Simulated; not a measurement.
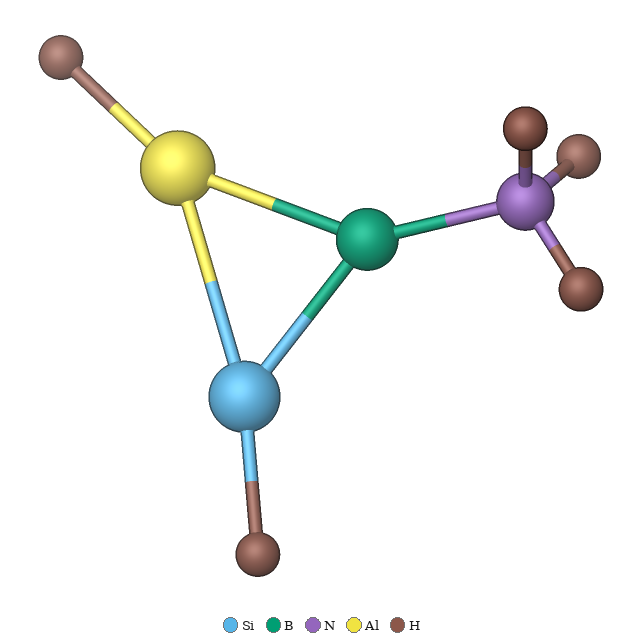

Figure made from data computed with an electronic-structure code.

The picture shows a molecular structure as a ball-and-stick model. Every bond is drawn as one stick, whatever its order.

### Give the formula.

AlBH₅NSi, 9 atoms: 1 aluminium, 1 boron, 5 hydrogen, 1 nitrogen and 1 silicon.

### Which point group does it belong to?

Cs.

### How many atoms are distinct by symmetry?

8: 1 Si, 1 B, 1 N, 1 Al, 1 H, 2 H, 1 H, 1 H.

### Count the bonded pairs by element.

3 N–H, 1 B–Si, 1 Si–H, 1 B–N, 1 Al–H, 1 Al–Si, 1 Al–B. Sticks follow a distance rule.

Time and hardware: the PBE0-D4/def2-TZVP run behind this (9 atoms in its input) needed 25 s of wall time on 2 threads of Arm Neoverse V1. The host was shared with other jobs. The program was a development build.
